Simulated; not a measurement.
```yaml
atoms:
  - { symbol: O, position_ang: [2.5154, 0.9543, 1.0738] }
  - { symbol: Si, position_ang: [2.0273, 0.1102, -0.2658] }
  - { symbol: O, position_ang: [0.4449, 0.4978, -0.5979] }
  - { symbol: C, position_ang: [-0.5757, 0.0206, 0.2995] }
  - { symbol: C, position_ang: [-1.4473, -1.0909, -0.2185] }
  - { symbol: C, position_ang: [-1.9842, 0.3078, -0.1482] }
  - { symbol: H, position_ang: [2.2733, 1.8924, 1.0632] }
  - { symbol: H, position_ang: [2.8840, 0.5103, -1.4036] }
  - { symbol: H, position_ang: [2.1586, -1.3420, -0.0090] }
  - { symbol: H, position_ang: [-0.4042, 0.0765, 1.3733] }
  - { symbol: H, position_ang: [-1.2295, -1.5009, -1.1977] }
  - { symbol: H, position_ang: [-1.8181, -1.8163, 0.4958] }
  - { symbol: H, position_ang: [-2.1231, 0.8470, -1.0780] }
  - { symbol: H, position_ang: [-2.7213, 0.5332, 0.6129] }
```

The calculation used SCF PBE, Gaussian basis.

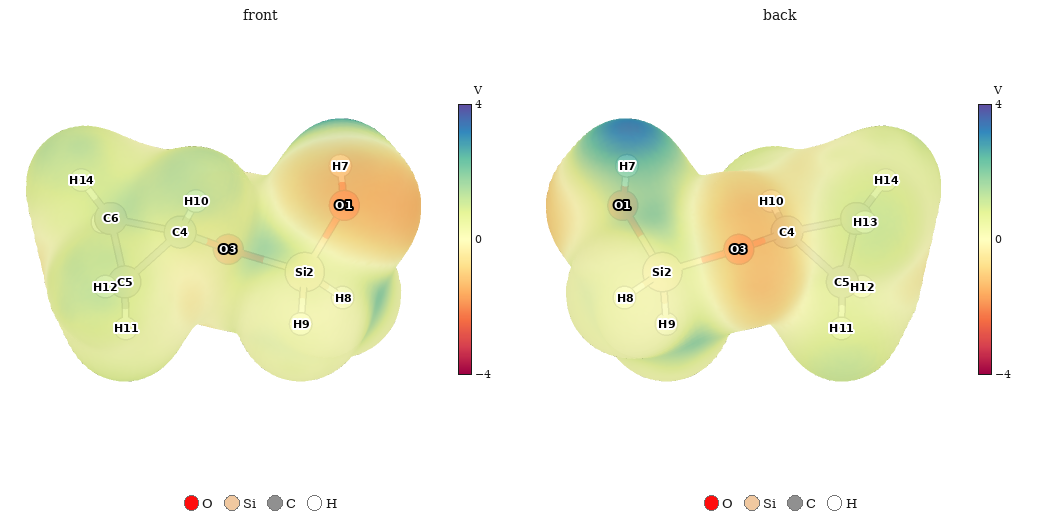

C3H8O2Si. The molecular electrostatic potential painted on the density surface at 0.004 e/bohr³, seen from the front and from behind; red is negative and blue positive.

Describe the electrostatic potential map.

Answer. The most negative region (about −1.5 V, or −35 kcal/mol for a unit charge) lies over O1, the most positive (about +3.2 V, or +74 kcal/mol for a unit charge) over H7. O1 is a likely acceptor of a hydrogen bond.

Run time: the run behind this (14 atoms in its input) took 7.6 s of wall time on one thread of Arm Neoverse V1. The host was shared, and the program was a development build.
